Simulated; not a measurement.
# Layer-resolved density of states of ScBr₃ monolayer

The density of states of ScBr₃ monolayer, projected onto the atoms of each layer (PBE-D3(BJ), 6 × 6 k-points in the plane). Symbols along the top name the layers, the dashed line is the valence edge. The brightest or darkest 1 % of values share one colour.

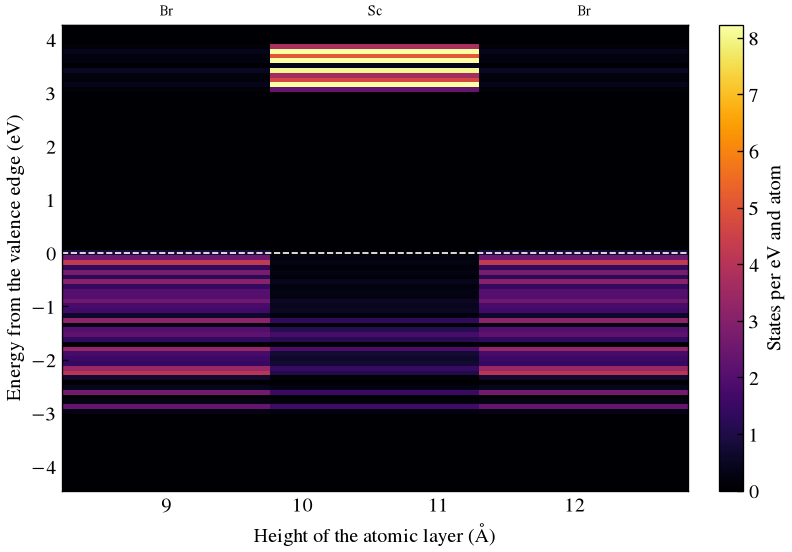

On this mesh of k-points the gap is 3.01 eV, and no layer has states in it. In the top 1 eV of the valence band the Br layers at 9.0 and 12.1 Å have the most states per atom (2.15 per eV), in the lowest 1 eV of the conduction band the Sc layer at 10.5 Å (4.90). Only some of the empty bands were computed, so the map stops below the last of them and may lack states near its top. Whether such a sheet can be made isn't tested here.

The run (SCF, bands and DOS, PBE-D3(BJ), ScBr3, 8 atoms, k-mesh 6×6×1, cutoff 420 eV) took 12 s on 4 threads of Intel Xeon Platinum 8488C (Sapphire Rapids), shared host.
